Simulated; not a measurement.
**C3H8Ge (charge +1, doublet): density, localisation and related maps**

```yaml
atoms:
  - { symbol: C, position_ang: [-1.6109, -1.3429, -0.2861] }
  - { symbol: C, position_ang: [-0.9967, -2.6162, -0.1151] }
  - { symbol: C, position_ang: [0.2255, -0.8526, 2.6546] }
  - { symbol: Ge, position_ang: [-1.1514, -1.9788, 1.8617] }
  - { symbol: H, position_ang: [-1.0150, -0.4584, -0.4991] }
  - { symbol: H, position_ang: [-2.6915, -1.2477, -0.3624] }
  - { symbol: H, position_ang: [-1.6039, -3.5155, -0.2117] }
  - { symbol: H, position_ang: [0.0620, -2.7293, -0.3449] }
  - { symbol: H, position_ang: [-2.5398, -2.2269, 2.4675] }
  - { symbol: H, position_ang: [1.0739, -0.7557, 1.9742] }
  - { symbol: H, position_ang: [0.5510, -1.3187, 3.5894] }
  - { symbol: H, position_ang: [-0.2071, 0.1288, 2.8731] }
```

Geometry: B3LYP/6-31G*.

Level of theory: isolated molecule in a Gaussian basis; Kohn-Sham density functional theory, functional PBE0.

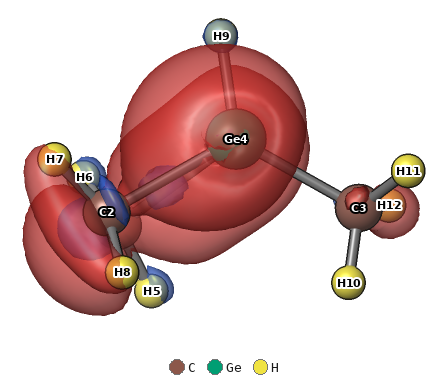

Figure 1. Isosurfaces of the spin density (α minus β) at +0.015 (red) and −0.015 e/Å³ (blue), seen across its widest extent.

Q: Where is the unpaired spin?

A: The unpaired spin (1 electron) lies mostly on Ge4 (about 0.5), C1 (about 0.3) and C2 (about 0.1), in electrons by Hirshfeld's partition.

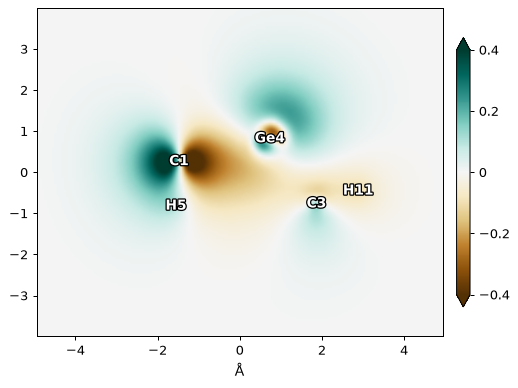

Figure 2. The LUMO (β) on the plane of atoms C1, Ge4 and C3 (values in Å⁻³ᐟ²; the overall sign is arbitrary).

Q: Describe this orbital and give its energy.

A: Its weight (Hirshfeld) is mainly on Ge4 (about 45 %), C1 (about 25 %) and C2 (about 10 %). Its energy is −8.78 eV.

Cost: the run behind this (12 atoms in its input) took 16 s of wall time on 2 threads of Arm Neoverse V1. Launch command: `dft run input.yaml --threads 2 --pin off --max-ram 4350MiB --events-out events.jsonl --progress --plain --runs-dir runs`. The host was shared, and the program was a development build.
